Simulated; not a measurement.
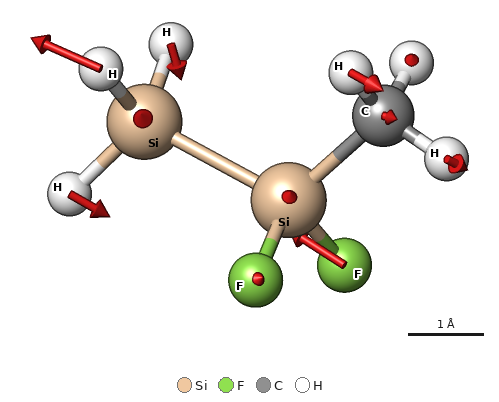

A relaxation of CH6F2Si2. The starting structure is drawn; red arrows show the displacements, 10 times their true length. The two geometries are superimposed by the best rigid fit.

The picture is a ball-and-stick view, seen from a free direction.



These are results of an electronic-structure code, RKS PBE0-D4/def2-TZVP, not measurements. Settings: force threshold 0.005 eV/Å; at most 200 steps.

What did the optimiser do to the structure, and how much energy did it gain?

Answer. The atom that moves furthest after the best rigid fit is an H atom (0.11 Å). By element the largest moves are H 0.11 Å, F 0.10 Å, Si 0.04 Å, C 0.02 Å. Near-neighbour distances that change, for instance: F–Si 1.612 → 1.598 Å, H–Si 1.493 → 1.488 Å. Among the angles between lasting bonds that change: Si–Si–H 104.4° → 109.5°, Si–Si–F 111.7° → 108.4°, H–Si–H 112.2° → 109.3°. The energy falls by 1.94 kJ/mol in 6 geometry steps. Largest force component: 0.56 eV/Å at the start, 0.0017 eV/Å at the end. The run took about 5 s of wall time on a shared GPU.

Hardware used: one NVIDIA H100 GPU, with 4 threads of AMD EPYC 7R13. The host and GPU were shared, and the program was a development build.
